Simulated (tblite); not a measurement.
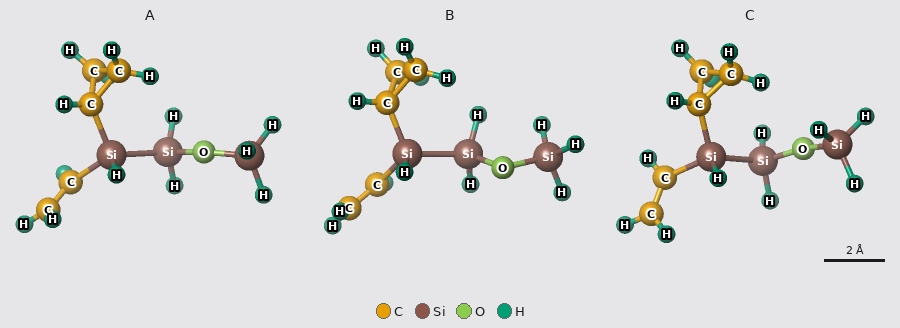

3 geometries from one relaxation of C$_{5}$H$_{14}$OSi$_{3}$, in shuffled order. Style: ball-and-stick. Shown from a free direction.

Computed with tblite, GFN2-xTB geometry optimisation, gas phase. 

Order the frames from highest to lowest energy.

Answer. B, A, C. They are steps 0, 93, 243, at +27.5 kcal/mol, +0.78 kcal/mol relative to the last. Over 243 geometry steps the energy falls by 27.5 kcal/mol. An H atom moves most after the best rigid fit: 2.10 Å. Largest moves by element: H 2.10 Å, O 1.45 Å, Si 0.95 Å, C 0.56 Å. Among the contacts that change: Si–Si 2.751 → 3.204 Å, O–Si 1.728 → 1.614 Å, Si–Si 2.210 → 2.315 Å, O–Si 1.714 → 1.628 Å. Bond angles that change, for instance: Si–O–Si 106.1° → 162.4°, C–C–H 110.3° → 118.1°, Si–Si–H 109.8° → 117.1°. Groups turn about O–Si by about 160°, O–Si by about 150°, C–Si by about 45°. Cost: 5.5 s on 1 thread of Arm Neoverse N1, with other jobs on the host.
